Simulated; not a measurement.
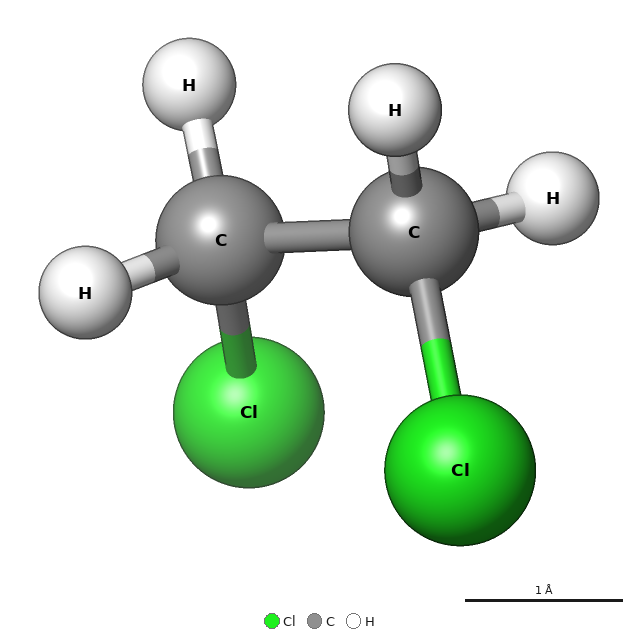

The structure as it stands in the input.

The calculation was set up as follows.

```yaml
crystal:
  periodic: [false, false, false]
  atoms:
    - {symbol: Cl, position_ang: [-2.031774, 0.139958, -0.476332]}
    - {symbol: C, position_ang: [-0.451307, 0.555039, 0.219230]}
    - {symbol: C, position_ang: [0.639141, -0.378713, -0.229440]}
    - {symbol: Cl, position_ang: [0.443858, -2.017868, 0.425547]}
    - {symbol: H, position_ang: [-0.214793, 1.568727, -0.108300]}
    - {symbol: H, position_ang: [-0.558773, 0.543597, 1.302919]}
    - {symbol: H, position_ang: [1.601284, -0.005760, 0.125480]}
    - {symbol: H, position_ang: [0.664565, -0.462180, -1.315004]}
basis:
  gaussian: {orbitals: "6-31G*"}
hamiltonian: {xc: {name: revPBE}, dispersion: d3bj}
md: {timestep: 0.5 fs, n_steps: 20, ensemble: nvt_langevin, temperature: 1500, initial_velocities: maxwell_boltzmann, friction: 0.01, seed: 592}
```

It was started with:

```sh
dft run in.yaml --threads 4 --pin off --events-out ev --progress --plain --max-ram 10444MiB
```

What the program printed (its end):

```
mean field -27178.05250062 eV, -998.7750074522 hartree, gradient 7.6e-6 eV, S^2 0.000000; 1 other end points of the search recorded, 0 dependent functions left out
the calculation of the forces begins
reference -27178.05252924 eV, -998.7750085039 hartree; 25, 25 occupied and 51, 51 virtual orbitals, 964 factors
md step    20: t =    10.00 fs  T =   856.0 K  F+E_penalty+E_count = -27178.50977174 eV  E_kin = 0.885128 eV  (47 SCF iters, 3 dispersion substeps)
Total energy: -27178.50980036 eV, -998.7918129075 hartree
Atom 0 at    -2.071599     0.147943    -0.462097 Å, force     0.545945     0.158845     0.252728 eV/Å
Atom 1 at    -0.451823     0.583403     0.214896 Å, force     1.989045    -0.035363     0.915592 eV/Å
Atom 2 at     0.782058    -0.385628    -0.226351 Å, force    -2.110345     1.678224     3.678505 eV/Å
Atom 3 at     0.453115    -2.033127     0.399733 Å, force     0.390186    -0.091595    -0.479620 eV/Å
Atom 4 at    -0.138799     1.615130    -0.127661 Å, force    -0.593756    -0.667059     0.136984 eV/Å
Atom 5 at    -0.443889     0.597009     1.389412 Å, force    -0.471926    -0.149990    -1.961065 eV/Å
Atom 6 at     1.625162     0.067919     0.322477 Å, force     0.122015    -0.340534     0.260177 eV/Å
Atom 7 at     1.029426    -0.267033    -1.222385 Å, force     0.128836    -0.552527    -2.803300 eV/Å
Dipole moment:     0.407593     0.420530     0.017741 e Å
```

The calculation finished and met its thresholds.

Timing: the calculation behind this (8 atoms in its input) needed 15 s on 4 threads of Arm Neoverse V1. The host was shared with other jobs. The program was a development build.
